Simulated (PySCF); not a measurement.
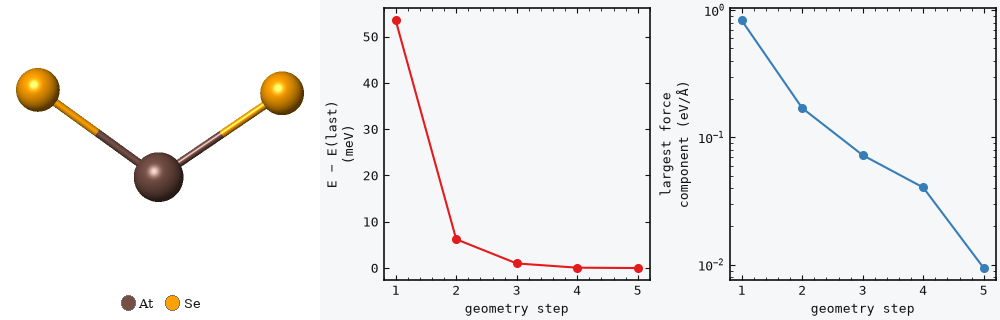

Beside the plot: the molecule at the start.

History of a geometry optimisation. AtSe$_{2}$ molecule (charge +1); RKS-based PBE0, At def2-TZVP with ECP60, Se def2-TZVP; non-relativistic Hamiltonian with scalar-relativistic core potentials; density fitting in PySCF. The start has point group C2v, which is kept. A held symmetry can leave a saddle point.

The optimisation met its thresholds at geometry 5, counting the start as the first. The energy fell by about 54 meV from the first step to the last. The largest force component goes from about 0.83 eV/Å at the start to 9 × 10⁻³ eV/Å at the end.

Cost: the PySCF run behind this (3 atoms in its input) needed 18 s (wall time) on 4 threads (processor not recorded).
